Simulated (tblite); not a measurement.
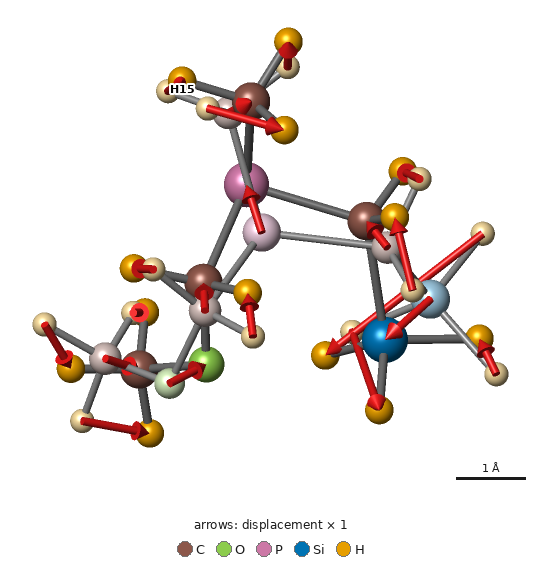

A relaxation of C$_{4}$H$_{13}$OPSi. The starting structure is drawn faded, the final one solid; red arrows show the displacements, at their true length. The two geometries are superimposed by the best rigid fit.

Style: ball-and-stick. Shown at a tilt.

Method: GFN2-xTB geometry optimisation, gas phase in tblite. 

What did the optimiser do to the structure, and how much energy did it gain?

After 241 geometry steps the energy has fallen by 28.4 kcal/mol. The atom that moves furthest after the best rigid fit is an H atom (2.93 Å). Largest moves by element: H 2.93 Å, Si 1.03 Å, C 0.84 Å, O 0.80 Å, P 0.80 Å. Among the contacts that change: C–Si 1.860 → 1.914 Å, C–H 1.127 → 1.090 Å, C–O 1.375 → 1.404 Å, H–Si 1.495 → 1.473 Å. Among the angles between lasting bonds that change: C–P–C 112.1° → 96.4°, C–P–C 110.2° → 96.4°, C–P–C 112.0° → 100.0°. Among other motions, groups turn about C–Si by about 75°, C–P by about 70°, C–P by about 45°. The run took 3.3 s on 1 thread of Arm Neoverse N1, on a shared host.
